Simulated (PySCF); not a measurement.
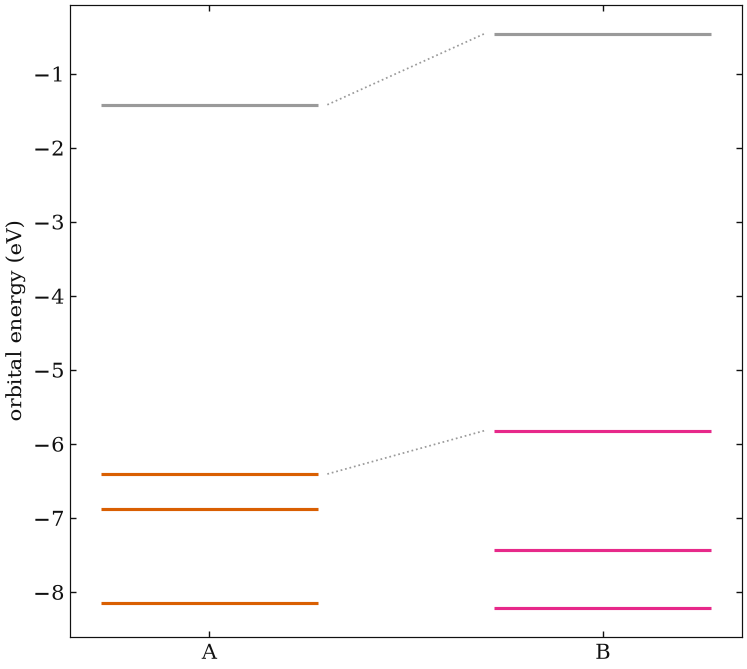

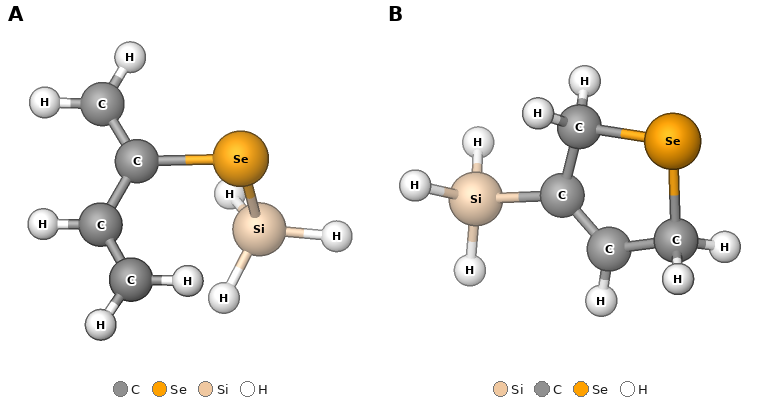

Related molecules: A is C₄H₈SeSi, SMILES C=CC(=C)[Se][SiH3]; B is C₄H₈SeSi, SMILES [SiH3]C1=CC[Se]C1. Frontier orbital energies, B3LYP/def2-SVPD, PySCF, at a GFN2-xTB geometry (no frequency check); drawn are at most three filled levels and, in grey, the LUMO with any level within 0.03 eV of it; dotted lines join the HOMOs and the LUMOs.

Q: What does the change do to the frontier levels?

A: From A to B the HOMO rises by 0.59 eV and the LUMO rises by 0.96 eV, so the separation goes from 4.99 to 5.36 eV.

Limits of at least one run: one conformer of a flexible molecule; spin-orbit coupling is left out, and with Se it can shift these levels and split any degenerate set; the tight-binding geometry is rougher than a DFT one and adds to the error.

Run times: of two timed runs behind this (TDDFT B3LYP/def2-SVPD; inputs of 14 atoms), the shorter took 37 s of wall time and the longer 40 s, on one thread of Arm Neoverse V2. The hosts were shared with other jobs, which can slow a run.
